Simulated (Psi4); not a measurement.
**[BPH4]− (SMILES [BH2-]P) at UPBE0/6-31+G(d,p) (spherical functions, sweep point 5)**

What is the energy change on altering one bond length of [BPH4]− at UPBE0/6-31+G** (spherical functions, sweep point 5)? 

The results are computed with Psi4 1.11.

### 1 Starting point

[BPH4]− has 6 atoms, charge -1, and is taken as a doublet. SMILES: `[BH2-]P`. The coordinates come from a GFN2-xTB relaxation.

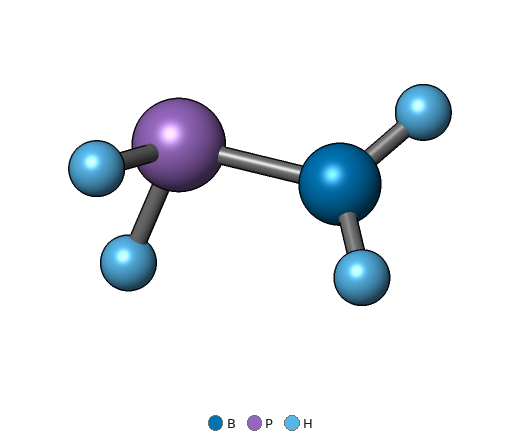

The structure, seen from a chosen angle (boron blue, phosphorus purple, hydrogen blue).

### 2 A single-point energy at UPBE0/6-31+G(d,p) (spherical functions, sweep point 5)

Contents of calc.in:

```
memory 1600 mb

molecule molecule1 {
  -1 2
  B      0.058330    -0.904490    -0.063420
  P      0.594500     0.859390    -0.069700
  H     -1.074820    -1.226640     0.137320
  H      0.887520    -1.733390    -0.266300
  H     -0.421990     1.553630    -0.816460
  H     -0.043540     1.451500     1.078550
  symmetry c1
}

set {
  basis                6-31+G**
  reference            uks
  puream               true
  scf_type             pk
  dft_radial_points    99
  dft_spherical_points 590
  maxiter              150
}

E, wfn = energy('pbe0', return_wfn=True)
```

Command:

```
$ psi4 -i calc.in -o calc.out -n 1
```

calc.out:

```text
[...]
  Running in c1 symmetry.
[...]
  Nuclear repulsion =   46.180807373407774
[...]
  Multiplicity = 2
[...]
  Nalpha       = 13
  Nbeta        = 12
[...]
    Number of basis functions: 60
[...]
   @UKS iter   1:  -368.11117441605091   -2.43040e-01   9.61110e-03 DIIS/ADIIS
[...]
   @UKS iter   9:  -368.38801999236182   -4.71447e-08   5.72935e-07 DIIS
[...]
   @S^2 Observed:                7.540454036E-01
[...]
    Orbital Energies [Eh]
    ---------------------
    Alpha Occupied:
       1A    -76.993175     2A     -6.537333     3A     -6.393201
       4A     -4.529553     5A     -4.528209     6A     -4.524082
       7A     -0.457154     8A     -0.289031     9A     -0.186248
      10A     -0.167037    11A     -0.127432    12A     -0.049904
      13A      0.040181
    Alpha Virtual:
      14A      0.142362    15A      0.169660    16A      0.182116
      17A      0.183373    18A      0.194829    19A      0.199569
      20A      0.203030    21A      0.242898    22A      0.257461
      23A      0.327513    24A      0.370309    25A      0.390238
[...]
  @UKS Final Energy:  -368.38801999236182
   => Energetics <=
    Nuclear Repulsion Energy =             46.1808073734077738
    One-Electron Energy =                -604.2268471424017662
    Two-Electron Energy =                 211.4413699562466320
    DFT Exchange-Correlation Energy =     -21.7833501796144517
    Empirical Dispersion Energy =           0.0000000000000000
    VV10 Nonlocal Energy =                  0.0000000000000000
    Total Energy =                       -368.3880199923618193
[...]
 Multipole Moments:
 ------------------------------------------------------------------------------------
     Multipole            Electronic (a.u.)      Nuclear  (a.u.)        Total (a.u.)
 ------------------------------------------------------------------------------------
 L = 1.  Multiply by 2.5417464519 to convert [e a0] to [Debye]
 Dipole X            :          2.0402493           -1.9647676            0.0754817
 Dipole Y            :          1.7823621           -0.5670128            1.2153493
 Dipole Z            :         -0.3050399            0.3604188            0.0553789
 Magnitude           :                                                    1.2189497
[...]
```

Wall time 11 s (1 thread of Intel Xeon Platinum 8488C (Sapphire Rapids), shared host); peak memory 0.77 GiB.

### 3 The distorted shape, same level

Contents of bh4p.dat:

```
memory 1.6 GB

molecule {
  -1 2
  B     -0.356261    -0.490044     0.038019
  P      0.179909     1.273836     0.031739
  H     -1.489411    -0.812194     0.238759
  H      0.887520    -1.733390    -0.266300
  H     -0.836581     1.968076    -0.715021
  H     -0.458131     1.865946     1.179989
  symmetry c1
}

set basis 6-31+G**
set reference uks
set puream true
set scf_type pk
set dft_radial_points 99
set dft_spherical_points 590
set maxiter 150

energy_value, wavefunction = energy("pbe0", return_wfn=True)
```

Command:

```
$ psi4 bh4p.dat bh4p.out -n 1
```

bh4p.out:

```text
[...]
  Running in c1 symmetry.
[...]
  Nuclear repulsion =   44.873264460099001
[...]
  Multiplicity = 2
[...]
  Nalpha       = 13
  Nbeta        = 12
[...]
    Number of basis functions: 60
[...]
   @UKS iter   1:  -368.05615664396140   -2.89305e-01   9.50142e-03 DIIS/ADIIS
[...]
   @UKS iter  10:  -368.33382763705583   -2.20418e-07   6.89603e-07 DIIS
[...]
   @S^2 Observed:                7.595576025E-01
[...]
    Orbital Energies [Eh]
    ---------------------
    Alpha Occupied:
       1A    -77.006451     2A     -6.593644     3A     -6.406268
       4A     -4.542552     5A     -4.541274     6A     -4.537223
       7A     -0.469832     8A     -0.282356     9A     -0.198183
      10A     -0.181491    11A     -0.089764    12A     -0.058658
      13A      0.025707
    Alpha Virtual:
      14A      0.137820    15A      0.170300    16A      0.180004
      17A      0.180855    18A      0.191300    19A      0.197329
      20A      0.204205    21A      0.230774    22A      0.248078
      23A      0.260474    24A      0.317225    25A      0.372790
[...]
  @UKS Final Energy:  -368.33382763705583
   => Energetics <=
    Nuclear Repulsion Energy =             44.8732644600990014
    One-Electron Energy =                -601.2979575733229467
    Two-Electron Energy =                 209.7898809624679757
    DFT Exchange-Correlation Energy =     -21.6990154862997855
    Empirical Dispersion Energy =           0.0000000000000000
    VV10 Nonlocal Energy =                  0.0000000000000000
    Total Energy =                       -368.3338276370557764
[...]
 Multipole Moments:
 ------------------------------------------------------------------------------------
     Multipole            Electronic (a.u.)      Nuclear  (a.u.)        Total (a.u.)
 ------------------------------------------------------------------------------------
 L = 1.  Multiply by 2.5417464519 to convert [e a0] to [Debye]
 Dipole X            :          1.2461282           -1.5931376           -0.3470094
 Dipole Y            :          2.6936117           -0.9385128            1.7550990
 Dipole Z            :         -0.1048682            0.2694912            0.1646230
 Magnitude           :                                                    1.7966326
[...]
```

Wall time 11 s (1 thread of Intel Xeon Platinum 8488C (Sapphire Rapids), shared host); peak memory 0.76 GiB.

### 4 What came out

At UPBE0/6-31+G** (spherical functions, sweep point 5):

| quantity | value |
| --- | --- |
| first shape: total energy | -368.38802 Eh |
| first shape: HOMO energy (highest over α and β) | 1.09 eV |
| first shape: LUMO energy (lowest over α and β) | 3.87 eV |
| first shape: ⟨S²⟩ | 0.754 |
| distorted shape: total energy | -368.33383 Eh |
| distorted shape: HOMO energy (highest over α and β) | 0.70 eV |
| distorted shape: LUMO energy (lowest over α and β) | 3.75 eV |
| distorted shape: ⟨S²⟩ | 0.760 |
| energy change with the B1–H4 bond stretched from 1.190 to 1.785 Å | 1.475 eV |

**Reading.** With the B1–H4 bond stretched from 1.190 to 1.785 Å the energy rises by 1.47 eV (142 kJ/mol). The first shape isn't relaxed at this level, so the change isn't measured from a minimum. The HOMO (first shape) lies at positive energy, 1.09 eV; only total energies tell whether the electron is bound. The HOMO (distorted shape) lies at positive energy, 0.70 eV; only total energies tell whether the electron is bound.
